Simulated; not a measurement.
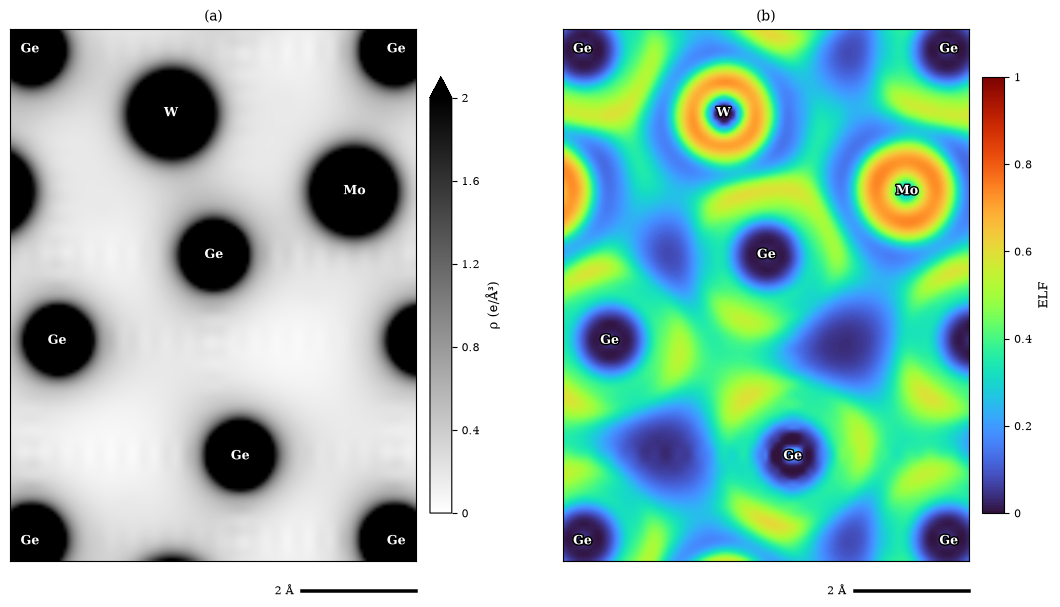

Figure 1: Ge4MoW. (a) valence electron density; (b) electron localisation function on the (100) plane of the conventional cell.

Space group Pmn2₁; a structure generated by program, which may or may not match a known phase; computed pressure about −6 GPa in this cell; computed without spin polarisation.

The calculation used DFT PBEsol, scalar-relativistic, plane waves, PAW.

Core electrons are frozen (PAW), and the valence fields are smoothed inside the atomic spheres.

```xyz
12
Lattice="3.4815 0.0000 0.0000 0.0000 6.4190 0.0000 0.0000 0.0000 8.6212" Properties=species:S:1:pos:R:3 pbc="T T T"
Ge    1.7408    5.6880    3.9603
Ge    0.0000    0.7310    8.2709
Ge    1.7408    2.4653    0.3556
Ge    0.0000    3.9537    4.6662
Ge    1.7408    5.2125    7.4734
Ge    0.0000    1.2065    3.1628
Ge    1.7408    2.0030    5.4493
Ge    0.0000    4.4160    1.1387
Mo    1.7408    6.4166    1.4739
Mo    0.0000    0.0024    5.7845
W     1.7408    3.2109    2.8405
W     0.0000    3.2081    7.1511
```

Interpret the plot.

Answer. Atoms in the plane: Ge, Mo and W.
Ge–Mo (2.59 Å): ρ is about 0.43 e/Å³ halfway; the ELF is about 0.45 at the midpoint.
Ge–W (2.59 Å): ρ is about 0.45 e/Å³ halfway; the ELF is about 0.50 at the midpoint.
Ge–W (2.72 Å): ρ at the midpoint is about 0.36 e/Å³; the ELF is about 0.40 at the midpoint.
Between the atoms the lowest density in this plane is 0.04 e/Å³.
The features right at Mo and W lie inside the PAW spheres, where the map follows smoothed inner orbitals and isn't to be read closely.

Run time: the PBEsol single point behind this (12 atoms in its input) needed 6.7 min of wall time on 4 threads of Intel Xeon at 2.5 GHz (Skylake/Cascade Lake), with a peak memory of 3.1 GiB. Command: `dft run input.yaml --threads 4 --pin off --max-ram 8192MiB --backend cpu --events-out ev --progress --plain --runs-dir out`. The host was shared, so the time is rough. The program was a development build.
